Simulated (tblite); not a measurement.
Geometry relaxation, with input and output: C₃H₅NOSi

C₃H₅NOSi, SMILES [SiH3]c1ccno1, computed with GFN2-xTB geometry optimisation, gas phase (tblite 0.8.0).

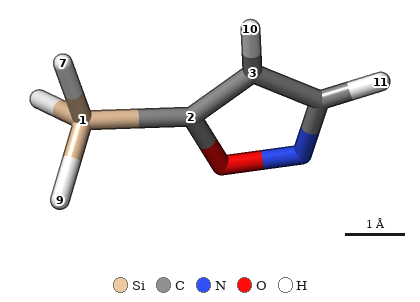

Figure 1. The input geometry (stick view, seen at a tilt; atoms are numbered from 1 in the order of the input). Bond lengths as drawn: C–C 1.38 to 1.41 Å, C–H 1.08 Å, C–N 1.33 Å, C–O 1.37 Å, C–Si 1.86 Å, H–Si 1.48 to 1.49 Å and N–O 1.38 Å.

**Input file**
```
{"job": {"xc": "GFN2-xTB", "basis": "xTB", "kind": "relax"}, "charge": 0, "multiplicity": 1}
Si     1.940800     0.024900    -0.146800
C      0.084900    -0.089800    -0.133900
C     -0.914700     0.456300     0.644300
C     -2.113000    -0.060100     0.102400
N     -1.877200    -0.892600    -0.901100
O     -0.507600    -0.910400    -1.060400
H      2.376100     0.954200     0.928600
H      2.556400    -1.296900     0.099700
H      2.413300     0.563300    -1.444900
H     -0.817200     1.147700     1.470100
H     -3.136500     0.106100     0.416100
```

The first line tells a small driver script what to run in tblite; the rest is the geometry in Å.

Run on 1 CPU thread, shared host.

Launched with:
```bash
OMP_NUM_THREADS=1 python <driver script> task.json out
```

**What the program printed**
```
step      E/eV     max force
  0    -479.87600    1.677
  1    -479.93833    0.608
  2    -479.94782    0.254
  3    -479.95129    0.165
  4    -479.95306    0.113
  5    -479.95458    0.117
  6    -479.95618    0.131
  7    -479.95816    0.127
  8    -479.95973    0.099
  9    -479.96058    0.068
 10    -479.96089    0.041
 11    -479.96101    0.031
 12    -479.96101    0.031
 13    -479.96105    0.017
 14    -479.96110    0.013
 15    -479.96111    0.008
 16    -479.96112    0.007
 17    -479.96112    0.005
 18    -479.96112    0.005
 19    -479.96112    0.003
```

**Trajectory as extended XYZ (Å, eV, eV/Å), 12 frames, from step=0 to step=19**
```
11
Properties=species:S:1:pos:R:3:forces:R:3 step=0 energy=-479.87600
Si    1.9408    0.0249   -0.1468    1.0040   0.1810   0.0100
C     0.0849   -0.0898   -0.1339   -1.2580  -0.5660  -0.3730
C    -0.9147    0.4563    0.6443    0.0810   0.0310  -0.2300
C    -2.1130   -0.0601    0.1024   -0.1230  -0.7890  -0.5920
N    -1.8772   -0.8926   -0.9011    0.9950   1.0000   0.9060
O    -0.5076   -0.9104   -1.0604   -0.4080   0.5790   0.7360
H     2.3761    0.9542    0.9286   -0.2520  -0.2270  -0.2410
H     2.5564   -1.2969    0.0997   -0.2330   0.2130  -0.0650
H     2.4133    0.5633   -1.4449   -0.2110  -0.1490   0.2640
H    -0.8172    1.1477    1.4701    0.0160  -0.2610  -0.3210
H    -3.1365    0.1061    0.4161    0.3900  -0.0120  -0.0930
11
Properties=species:S:1:pos:R:3:forces:R:3 step=1 energy=-479.93833
Si    1.9552    0.0275   -0.1466    0.1500   0.0700   0.0080
C     0.0670   -0.0979   -0.1393    0.2680  -0.0430   0.0680
C    -0.9136    0.4568    0.6410   -0.2900   0.0570  -0.0820
C    -2.1147   -0.0714    0.0940   -0.0620   0.2550   0.5490
N    -1.8629   -0.8783   -0.8882    0.2480  -0.1140  -0.2930
O    -0.5134   -0.9021   -1.0499   -0.1370   0.1140   0.1450
H     2.3725    0.9510    0.9252   -0.1840  -0.1210  -0.1230
H     2.5531   -1.2939    0.0987   -0.1600   0.1070  -0.0450
H     2.4102    0.5612   -1.4411   -0.1400  -0.0880   0.1270
H    -0.8170    1.1440    1.4655    0.0350  -0.1880  -0.2420
H    -3.1309    0.1059    0.4147    0.2720  -0.0490  -0.1120
11
Properties=species:S:1:pos:R:3:forces:R:3 step=3 energy=-479.95129
Si    1.9607    0.0296   -0.1464   -0.0600  -0.0080   0.0000
C     0.0719   -0.0993   -0.1362    0.0300   0.0380   0.1040
C    -0.9206    0.4578    0.6369    0.1620   0.0280  -0.0180
C    -2.1127   -0.0698    0.1038   -0.0160  -0.0610  -0.0050
N    -1.8559   -0.8756   -0.8902   -0.0150   0.0460   0.0110
O    -0.5161   -0.8979   -1.0449    0.1410   0.0140  -0.0050
H     2.3658    0.9470    0.9212   -0.1150  -0.0090   0.0020
H     2.5472   -1.2903    0.0971   -0.0970   0.0120  -0.0250
H     2.4051    0.5581   -1.4370   -0.0810  -0.0290  -0.0020
H    -0.8156    1.1381    1.4578    0.0300  -0.0270  -0.0540
H    -3.1243    0.1049    0.4120    0.0210  -0.0030  -0.0090
11
Properties=species:S:1:pos:R:3:forces:R:3 step=5 energy=-479.95458
Si    1.9591    0.0300   -0.1463   -0.0380  -0.0070   0.0000
C     0.0761   -0.0985   -0.1306   -0.0190  -0.0290  -0.0440
C    -0.9165    0.4592    0.6346    0.0390  -0.0050   0.0510
C    -2.1100   -0.0724    0.1064    0.0250   0.0060  -0.0490
N    -1.8533   -0.8722   -0.8904    0.0860  -0.0270  -0.0230
O    -0.5099   -0.8955   -1.0430    0.0500  -0.0030  -0.0110
H     2.3566    0.9454    0.9203   -0.0760   0.0380   0.0530
H     2.5395   -1.2888    0.0951   -0.0580  -0.0500  -0.0100
H     2.3986    0.5554   -1.4361   -0.0560  -0.0030  -0.0540
H    -0.8130    1.1355    1.4531    0.0420   0.0790   0.0750
H    -3.1217    0.1045    0.4109    0.0040   0.0010   0.0110
11
Properties=species:S:1:pos:R:3:forces:R:3 step=6 energy=-479.95618
Si    1.9570    0.0299   -0.1463    0.0160   0.0080   0.0020
C     0.0784   -0.0987   -0.1285   -0.0290  -0.0270  -0.0700
C    -0.9133    0.4598    0.6346   -0.0450  -0.0160   0.0730
C    -2.1076   -0.0737    0.1066    0.0300   0.0500  -0.0350
N    -1.8497   -0.8712   -0.8911    0.1000  -0.0510  -0.0320
O    -0.5050   -0.8942   -1.0424   -0.0100  -0.0210  -0.0210
H     2.3494    0.9456    0.9213   -0.0600   0.0440   0.0580
H     2.5335   -1.2893    0.0938   -0.0390  -0.0690  -0.0040
H     2.3933    0.5538   -1.4371   -0.0460   0.0040  -0.0610
H    -0.8104    1.1362    1.4526    0.0420   0.0870   0.0890
H    -3.1202    0.1043    0.4106    0.0400  -0.0090   0.0000
11
Properties=species:S:1:pos:R:3:forces:R:3 step=8 energy=-479.95973
Si    1.9538    0.0305   -0.1460    0.0960   0.0230   0.0080
C     0.0823   -0.0992   -0.1257   -0.0080   0.0280  -0.0290
C    -0.9075    0.4604    0.6386   -0.0840  -0.0210   0.0440
C    -2.0998   -0.0743    0.1047    0.0150   0.0590  -0.0100
N    -1.8375   -0.8707   -0.8939   -0.0030  -0.0380  -0.0050
O    -0.4932   -0.8928   -1.0422   -0.0710  -0.0200  -0.0010
H     2.3282    0.9483    0.9267   -0.0190   0.0320   0.0370
H     2.5168   -1.2946    0.0902   -0.0020  -0.0640   0.0050
H     2.3779    0.5501   -1.4428   -0.0190   0.0110  -0.0420
H    -0.8017    1.1418    1.4551    0.0180   0.0150   0.0240
H    -3.1137    0.1031    0.4094    0.0760  -0.0270  -0.0300
11
Properties=species:S:1:pos:R:3:forces:R:3 step=10 energy=-479.96089
Si    1.9566    0.0314   -0.1456    0.0310   0.0000   0.0040
C     0.0828   -0.0978   -0.1260    0.0160   0.0240   0.0050
C    -0.9077    0.4597    0.6417    0.0160   0.0010  -0.0150
C    -2.0969   -0.0726    0.1026   -0.0020   0.0020   0.0010
N    -1.8346   -0.8720   -0.8944   -0.0370   0.0050   0.0170
O    -0.4920   -0.8931   -1.0422   -0.0110   0.0050   0.0160
H     2.3208    0.9510    0.9305   -0.0030   0.0150   0.0140
H     2.5116   -1.2994    0.0893    0.0010  -0.0200   0.0020
H     2.3722    0.5497   -1.4469   -0.0070   0.0060  -0.0130
H    -0.7983    1.1442    1.4572   -0.0040  -0.0280  -0.0170
H    -3.1090    0.1016    0.4078   -0.0010  -0.0100  -0.0150
11
Properties=species:S:1:pos:R:3:forces:R:3 step=12 energy=-479.96101
Si    1.9578    0.0315   -0.1454    0.0090  -0.0040   0.0030
C     0.0831   -0.0971   -0.1262    0.0120   0.0080  -0.0010
C    -0.9077    0.4596    0.6417    0.0240   0.0060  -0.0180
C    -2.0968   -0.0722    0.1024   -0.0040  -0.0040   0.0060
N    -1.8353   -0.8722   -0.8940   -0.0140   0.0080   0.0140
O    -0.4926   -0.8931   -1.0418    0.0040   0.0040   0.0070
H     2.3205    0.9516    0.9311   -0.0010   0.0100   0.0090
H     2.5115   -1.3004    0.0894   -0.0010  -0.0100   0.0010
H     2.3719    0.5499   -1.4475   -0.0060   0.0040  -0.0070
H    -0.7982    1.1438    1.4570   -0.0050  -0.0200  -0.0090
H    -3.1086    0.1012    0.4073   -0.0200  -0.0020  -0.0050
11
Properties=species:S:1:pos:R:3:forces:R:3 step=13 energy=-479.96105
Si    1.9580    0.0315   -0.1454    0.0110  -0.0020   0.0030
C     0.0833   -0.0970   -0.1262    0.0120   0.0050  -0.0060
C    -0.9074    0.4597    0.6414    0.0090   0.0060  -0.0130
C    -2.0969   -0.0723    0.1025   -0.0030   0.0040   0.0120
N    -1.8355   -0.8720   -0.8938   -0.0040   0.0020   0.0070
O    -0.4925   -0.8930   -1.0417   -0.0010   0.0010   0.0040
H     2.3205    0.9518    0.9313   -0.0020   0.0080   0.0070
H     2.5115   -1.3005    0.0894   -0.0010  -0.0090   0.0010
H     2.3718    0.5499   -1.4476   -0.0060   0.0030  -0.0050
H    -0.7983    1.1435    1.4569   -0.0030  -0.0150  -0.0040
H    -3.1089    0.1012    0.4072   -0.0130  -0.0020  -0.0050
11
Properties=species:S:1:pos:R:3:forces:R:3 step=15 energy=-479.96111
Si    1.9588    0.0314   -0.1452    0.0070   0.0020   0.0020
C     0.0840   -0.0967   -0.1266   -0.0020   0.0000  -0.0070
C    -0.9068    0.4601    0.6405   -0.0060   0.0040   0.0010
C    -2.0970   -0.0721    0.1032   -0.0020   0.0060   0.0030
N    -1.8358   -0.8718   -0.8931    0.0050  -0.0060   0.0000
O    -0.4926   -0.8930   -1.0415   -0.0050  -0.0040  -0.0050
H     2.3203    0.9523    0.9318   -0.0020   0.0020   0.0010
H     2.5114   -1.3012    0.0895   -0.0010  -0.0050   0.0010
H     2.3714    0.5501   -1.4480   -0.0040   0.0010   0.0000
H    -0.7985    1.1425    1.4567    0.0030   0.0000   0.0070
H    -3.1098    0.1010    0.4069    0.0050  -0.0010  -0.0030
11
Properties=species:S:1:pos:R:3:forces:R:3 step=17 energy=-479.96112
Si    1.9593    0.0314   -0.1451   -0.0040  -0.0010   0.0010
C     0.0840   -0.0966   -0.1271   -0.0010   0.0030  -0.0010
C    -0.9068    0.4604    0.6402    0.0040   0.0020   0.0010
C    -2.0970   -0.0719    0.1033    0.0000   0.0000  -0.0030
N    -1.8357   -0.8720   -0.8928   -0.0020  -0.0050  -0.0010
O    -0.4928   -0.8931   -1.0416    0.0010   0.0000   0.0000
H     2.3202    0.9526    0.9320   -0.0010   0.0010   0.0010
H     2.5114   -1.3016    0.0896   -0.0010  -0.0010   0.0010
H     2.3710    0.5502   -1.4481   -0.0020   0.0010   0.0000
H    -0.7983    1.1423    1.4570    0.0030   0.0000   0.0030
H    -3.1099    0.1009    0.4066    0.0030   0.0000  -0.0010
11
Properties=species:S:1:pos:R:3:forces:R:3 step=19 energy=-479.96112
Si    1.9593    0.0313   -0.1450   -0.0030  -0.0010   0.0000
C     0.0840   -0.0964   -0.1273    0.0000   0.0010   0.0000
C    -0.9067    0.4606    0.6402    0.0020   0.0000  -0.0020
C    -2.0969   -0.0719    0.1032    0.0000  -0.0010   0.0010
N    -1.8358   -0.8723   -0.8927    0.0010   0.0000   0.0000
O    -0.4928   -0.8931   -1.0417    0.0020   0.0010   0.0010
H     2.3201    0.9527    0.9321   -0.0010  -0.0010  -0.0010
H     2.5113   -1.3018    0.0896   -0.0020   0.0010   0.0000
H     2.3708    0.5503   -1.4481   -0.0020   0.0000   0.0010
H    -0.7980    1.1422    1.4573    0.0020  -0.0020  -0.0020
H    -3.1097    0.1009    0.4065    0.0010   0.0010   0.0000
```

**Key numbers**

- outcome: converged
- total energy: −479.9611 eV
- peak memory: 0.2 GiB

Cost: the GFN2-xTB geometry optimisation behind this (11 atoms in its input) needed 0.23 s on one thread of AMD EPYC 7571. The machine was shared, so the time is rough.
